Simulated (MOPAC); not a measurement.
**One shape, several levels: B2PN2H9 (SMILES N[B@@H-]1[NH2+][BH2-][P@H2+]1)**

We compute a comparison of 5 runs (AM1, MNDO, PM3, PM6, PM7) of B2PN2H9. 

Program for the calculation: MOPAC 23.2.5.

6 further runs of the same task are left out: 2 that didn't finish, 4 set aside as unsound or not needed.

## 1. The molecule

B2PN2H9: 14 atoms, total charge 0, spin state singlet. SMILES: `N[B@@H-]1[NH2+][BH2-][P@H2+]1`. The shape is that of a GFN2-xTB optimisation. This is one conformer, not always the lowest.

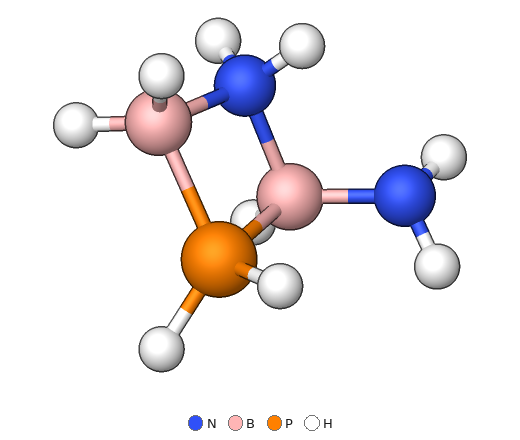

Viewed from a chosen angle; nitrogen blue, boron pink, phosphorus orange, hydrogen white.

## 2. Energy and gradient at AM1 (run 1)

calc.mop

```
AM1 DISP GRADIENTS BONDS 1SCF AUX(PRECISION=6) THREADS=1
gradient of B2H9N2P

N 0.277490 1 1.951320 1 0.012190 1
B -0.546050 1 0.701960 1 -0.052810 1
N -0.104640 1 -0.269330 1 1.161490 1
B 0.197680 1 -1.611520 1 0.337020 1
P 0.194800 1 -0.598040 1 -1.322100 1
H 0.332840 1 2.461440 1 -0.857660 1
H -0.010620 1 2.606400 1 0.726990 1
H -1.740320 1 0.766870 1 -0.112320 1
H 0.744300 1 0.103730 1 1.573630 1
H -0.787030 1 -0.375580 1 1.903910 1
H 1.234500 1 -2.107850 1 0.626300 1
H -0.737050 1 -2.342040 1 0.369300 1
H -0.463890 1 -1.014350 1 -2.466150 1
H 1.408000 1 -0.272990 1 -1.899780 1
```

On the command line:

```sh
$ mopac calc.mop
```

calc.out:

```text
MOPAC v23.2.5
AM1 CALCULATION RESULTS
[...]
           Empirical Formula: H9 N2 B2 P  =    14 atoms
      MOLECULAR POINT GROUP   :   C1
[...]
     SCF FIELD WAS ACHIEVED
[...]
                              SUM =        -40.43278 KCAL/MOL = FINAL HEAT OF FORMATION
          TOTAL ENERGY            =       -806.18857 EV
          ELECTRONIC ENERGY       =      -3036.44367 EV
          CORE-CORE REPULSION     =       2230.25511 EV
          COSMO AREA              =        128.47 SQUARE ANGSTROMS
          COSMO VOLUME            =        117.08 CUBIC ANGSTROMS
          GRADIENT NORM           =        104.15597          =       27.83685 PER ATOM
          IONIZATION POTENTIAL    =          9.085660 EV
          HOMO LUMO ENERGIES (EV) =         -9.086  0.454
          NO. OF FILLED LEVELS    =         15
          MOLECULAR WEIGHT        =         89.6783         POINT GROUP:  C1
[...]
 DIPOLE           X         Y         Z       TOTAL
 POINT-CHG.    -0.471     0.426     1.480     1.611
 HYBRID        -0.070     0.810    -0.872     1.192
 SUM           -0.541     1.236     0.608     1.480
[...]
 * JOB ENDED NORMALLY *
[...]
```

Wall time 0.04 s (1 thread of Arm Neoverse N1, shared host).

## 3. Energy and gradient at MNDO (run 2)

b2h9n2p.mop

```
MNDO 1SCF BONDS DISP GRADIENTS AUX(PRECISION=6) THREADS=1
B2H9N2P

N 0.277490 1 1.951320 1 0.012190 1
B -0.546050 1 0.701960 1 -0.052810 1
N -0.104640 1 -0.269330 1 1.161490 1
B 0.197680 1 -1.611520 1 0.337020 1
P 0.194800 1 -0.598040 1 -1.322100 1
H 0.332840 1 2.461440 1 -0.857660 1
H -0.010620 1 2.606400 1 0.726990 1
H -1.740320 1 0.766870 1 -0.112320 1
H 0.744300 1 0.103730 1 1.573630 1
H -0.787030 1 -0.375580 1 1.903910 1
H 1.234500 1 -2.107850 1 0.626300 1
H -0.737050 1 -2.342040 1 0.369300 1
H -0.463890 1 -1.014350 1 -2.466150 1
H 1.408000 1 -0.272990 1 -1.899780 1
```

On the command line:

```sh
$ mopac b2h9n2p.mop
```

b2h9n2p.out:

```text
MOPAC v23.2.5
MNDO CALCULATION RESULTS
[...]
           Empirical Formula: H9 N2 B2 P  =    14 atoms
      MOLECULAR POINT GROUP   :   C1
[...]
     SCF FIELD WAS ACHIEVED
[...]
                              SUM =        -50.71130 KCAL/MOL = FINAL HEAT OF FORMATION
          TOTAL ENERGY            =       -841.26034 EV
          ELECTRONIC ENERGY       =      -3083.23790 EV
          CORE-CORE REPULSION     =       2241.97756 EV
          COSMO AREA              =        128.47 SQUARE ANGSTROMS
          COSMO VOLUME            =        117.08 CUBIC ANGSTROMS
          GRADIENT NORM           =         77.43724          =       20.69597 PER ATOM
          IONIZATION POTENTIAL    =          9.682130 EV
          HOMO LUMO ENERGIES (EV) =         -9.682  0.183
          NO. OF FILLED LEVELS    =         15
          MOLECULAR WEIGHT        =         89.6783         POINT GROUP:  C1
[...]
 DIPOLE           X         Y         Z       TOTAL
 POINT-CHG.     0.084     0.446     0.805     0.924
 HYBRID        -0.263     0.715    -0.810     1.112
 SUM           -0.180     1.161    -0.006     1.175
[...]
 * JOB ENDED NORMALLY *
[...]
```

Run time: 0.04 s. Hardware: 1 thread of Arm Neoverse N1, shared host.

Runs 3 to 4 aren't shown in full; the table further down has their settings and results.

## 4. Energy and gradient at PM7 (run 5)

job.mop

```
PM7 1SCF DISP GRADIENTS BONDS AUX(PRECISION=9) THREADS=1
B2H9N2P, PM7

N 0.277490 1 1.951320 1 0.012190 1
B -0.546050 1 0.701960 1 -0.052810 1
N -0.104640 1 -0.269330 1 1.161490 1
B 0.197680 1 -1.611520 1 0.337020 1
P 0.194800 1 -0.598040 1 -1.322100 1
H 0.332840 1 2.461440 1 -0.857660 1
H -0.010620 1 2.606400 1 0.726990 1
H -1.740320 1 0.766870 1 -0.112320 1
H 0.744300 1 0.103730 1 1.573630 1
H -0.787030 1 -0.375580 1 1.903910 1
H 1.234500 1 -2.107850 1 0.626300 1
H -0.737050 1 -2.342040 1 0.369300 1
H -0.463890 1 -1.014350 1 -2.466150 1
H 1.408000 1 -0.272990 1 -1.899780 1
```

On the command line:

```sh
$ mopac job.mop
```

job.out:

```text
MOPAC v23.2.5
PM7 CALCULATION RESULTS
[...]
           Empirical Formula: H9 N2 B2 P  =    14 atoms
      MOLECULAR POINT GROUP   :   C1
[...]
     SCF FIELD WAS ACHIEVED
[...]
                              SUM =        -32.88376 KCAL/MOL = FINAL HEAT OF FORMATION
          TOTAL ENERGY            =       -783.77451 EV
          ELECTRONIC ENERGY       =      -2776.54315 EV
          CORE-CORE REPULSION     =       1992.76865 EV
          COSMO AREA              =        128.47 SQUARE ANGSTROMS
          COSMO VOLUME            =        117.08 CUBIC ANGSTROMS
          GRADIENT NORM           =        106.04033          =       28.34047 PER ATOM
          IONIZATION POTENTIAL    =          9.119884 EV
          HOMO LUMO ENERGIES (EV) =         -9.120  0.041
          NO. OF FILLED LEVELS    =         15
          MOLECULAR WEIGHT        =         89.6783         POINT GROUP:  C1
[...]
 DIPOLE           X         Y         Z       TOTAL
 POINT-CHG.    -0.601    -0.003     0.179     0.627
 HYBRID        -0.126     0.939    -0.672     1.161
 SUM           -0.727     0.936    -0.493     1.283
[...]
 * JOB ENDED NORMALLY *
[...]
```

It took 0.04 s on 1 thread of Arm Neoverse N1, shared host.

## 5. The series

```tsv
run	level	heat of formation (kcal/mol)	dipole moment (D)	HOMO energy (eV)	LUMO energy (eV)	wall time
1	AM1	-40.43	1.48	-9.09	0.45	0.04 s
2	MNDO	-50.71	1.17	-9.68	0.18	0.04 s
3	PM3	-68.92	1.19	-8.14	1.18	0.04 s
4	PM6	-27.94	1.65	-8.69	1.34	0.04 s
5	PM7	-32.88	1.28	-9.12	0.04	0.04 s
```

## 6. Results

| quantity | value |
| --- | --- |
| run 5: total energy | -28.80318 Eh |
| run 5: dipole moment | 1.28 D |
| run 5: HOMO energy | -9.12 eV |
| run 5: LUMO energy | 0.04 eV |
| run 5: HOMO–LUMO gap | 9.16 eV |
| run 5: dispersion energy | -3.83 kJ/mol |
| run 5: heat of formation at this unrelaxed shape | -32.9 kcal/mol |
| run 5: largest force on an atom | 2.185 eV/Å |

The dipole moment (its size) runs from 1.17 D (MNDO) to 1.65 D (PM6). The HOMO–LUMO gap runs from 9.16 eV (PM7) to 10.03 eV (PM6). Force-field and semi-empirical energies have zeros of their own, so their totals don't compare. All runs together took 0.2 s, the longest 0.04 s.
